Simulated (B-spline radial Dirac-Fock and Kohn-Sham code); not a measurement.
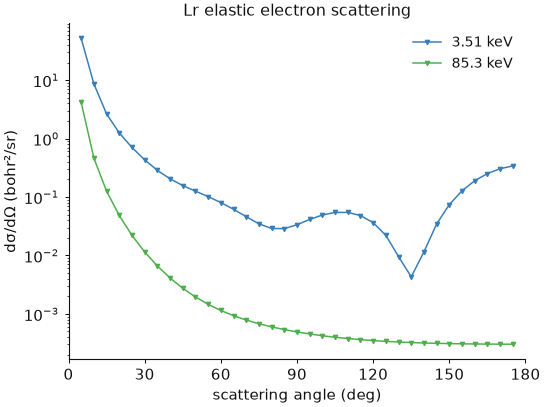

Differential cross section for elastic electron scattering against angle at 3.51 keV and 85.3 keV, computed at the marked angles. Species: neutral Lr. Level of theory: Dirac partial waves in the static Dirac–Fock field with Furness–McCarthy exchange, no polarisation or absorption; calculated with a radial B-spline solver.

**Where are the minima at 3.51 keV?**

Near 85° (0.029 bohr²/sr) and 135° (0.0043 bohr²/sr), to the spacing of the grid.

**By what factor does the cross section at 3.51 keV drop from 5° to 175°?**

From 51.6 to 0.34 bohr²/sr, a factor of 150.
